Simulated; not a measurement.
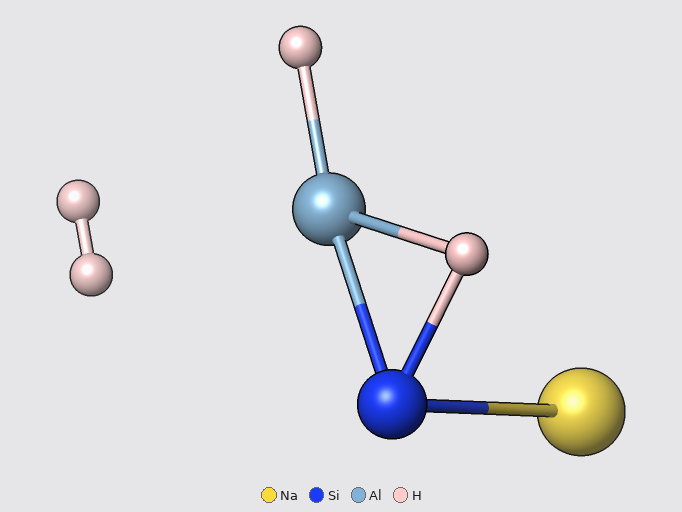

Rendered structure (ball-and-stick style).

The computed structure is the end point of a PBE0-D4/def2-TZVP optimisation. No frequency run is at hand to confirm it as a minimum.

Describe the molecule.

Formula AlH₄NaSi. Judged by distances it falls into 2 fragments: AlH2NaSi, H2. The point group is C1. Coordination, clear cases only: 1 Si trigonal pyramidal.

The PBE0-D4/def2-TZVP run behind this (7 atoms in its input) took 35 s of wall time on 2 threads of Arm Neoverse V2. The host was shared, and the program was a development build.
